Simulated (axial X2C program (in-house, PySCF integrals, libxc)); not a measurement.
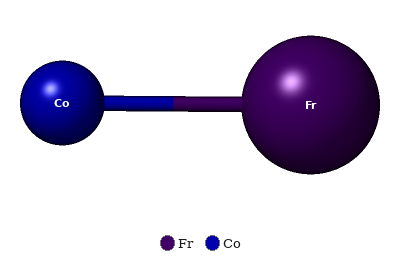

**Figure 1.** The molecule at the reference distance of 3.214 Å.

Run report: FrCo, relativistic diatomic calculation

System: FrCo, single determinant with Ω = 1 (not the lowest found). The distance is the PBE0 minimum at charge 0.
Method: expectation values, HF and Kohn-Sham, two-component X2C with atomic mean-field Coulomb and Gaunt terms, Fr dyall-cv3z, Co dyall-cv3z (cores contracted) (axial X2C program (in-house, PySCF integrals, libxc)).

## The input
```
{"zs": [87, 27], "q": 0, "bas": ["dyall-cv3z", "dyall-cv3z"], "r0": 3.34, "levels": ["PBE0", "HF", "BHandHLYP", "LDA", "BP86"], "nst": 2}
```

The line is the task of a batch: nuclear charges, charge, bases, the levels to run, a first guess of the distance and further settings. This report covers the levels named above. The log is that of the reference distance, started from orbitals converged before.

Hardware: 1 thread of Arm Neoverse V2, 24 GiB of memory available, shared host.

The run was one of a batch that the task file lists, launched with:
```bash
python <driver script> task.json out
```

## The program's output
```
two-component X2C + atomic mean field  PBE0
basis functions 289  fitting functions 1524  grid points 5805
iter        total energy     max residual
   1     -25673.299215269     5.28e-05
   2     -25673.299215272     8.24e-06
converged
one-electron -35748.82307965  Coulomb 10212.88873824  exact exchange -122.71284175  xc functional -376.04033559  nuclear repulsion 386.75708415  atomic mean-field constant -25.36878067
```

## Expectation values by level of theory

| quantity | PBE0 | HF | BHandHLYP | LDA | BP86 |
| --- | --- | --- | --- | --- | --- |
| effective field for an electron dipole moment (GV/cm) | −2.08 | −3.75 | −1.05 | −1.67 | −1.43 |
| field gradient at the first nucleus (a.u.) | −0.771 | −0.181 | −0.797 | −1.00 | −0.913 |
| field gradient at the second nucleus (a.u.) | 2.65 | 2.47 | 2.61 | 2.79 | 2.75 |
| A∥/gI, first nucleus (MHz) | −605 | −2340 | −460 | −519 | −572 |
| A∥/gI, second nucleus (MHz) | 419 | 747 | 349 | 453 | 461 |

Each column comes from one determinant with 2 or more unpaired spinors, which can mix states, in a basis with contracted cores. The levels disagree widely: the effective field runs from −3.75 to −1.05 GV/cm, A∥/gI at the first nucleus runs from −2340 to −460 MHz, A∥/gI at the second nucleus runs from 349 to 747 MHz and the field gradient at the first nucleus runs from −1.00 to −0.181 a.u. They may not all have settled in the same state, and these values aren't reliable properties of the molecule.

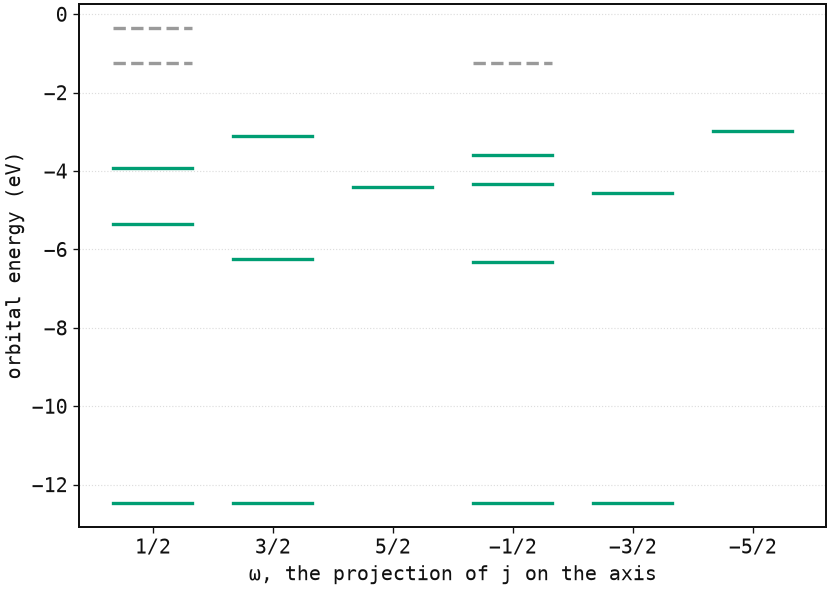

**Figure 2.** Orbital energies (PBE0) near the frontier at 3.21 Å, filled (solid) and empty (dashed). The highest filled spinor (−5/2; 100 % Co d) lies at −2.99 eV, the lowest empty one (1/2; 51 % Fr s, 27 % Fr p) at −1.25 eV.

## Key numbers

- outcome: converged; the levels of theory disagree widely
- wall time: 11 s
- peak memory: 0.73 GiB
